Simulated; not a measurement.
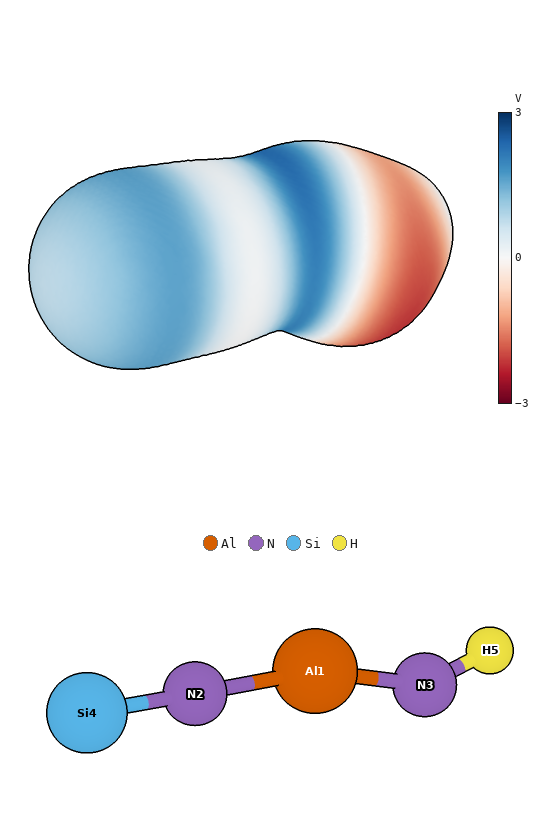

Figure 1: AlHN₂Si. The molecular electrostatic potential painted on the density surface at 0.002 e/bohr³, seen at a tilt; the colour scale runs from red (negative) to blue (positive). The bare structure is drawn below in the same view.

Geometry: B3LYP-D3(BJ)/def2-SVP.

Computed with an electronic-structure code, isolated molecule in a Gaussian basis; Kohn-Sham density functional theory, functional PBE0.

```xyz
5

Al   -0.3530    0.0193   -0.3405
N     0.5685   -0.8572    0.8771
N    -1.2476    0.4357   -1.6524
Si    1.3993   -1.6318    1.9797
H    -1.7126    1.1570   -2.1834
```

### Describe the electrostatic potential map.

The most negative region (about −2.2 V, or −51 kcal/mol for a unit charge) lies over N3, the most positive (about +2.3 V, or +53 kcal/mol for a unit charge) over Al1. N3 is a likely acceptor of a hydrogen bond.

Cost: the run behind this (5 atoms in its input) needed 16 s of wall time on one thread of AMD EPYC (Zen 3). The host was shared, so the time is rough. The program was a development build.
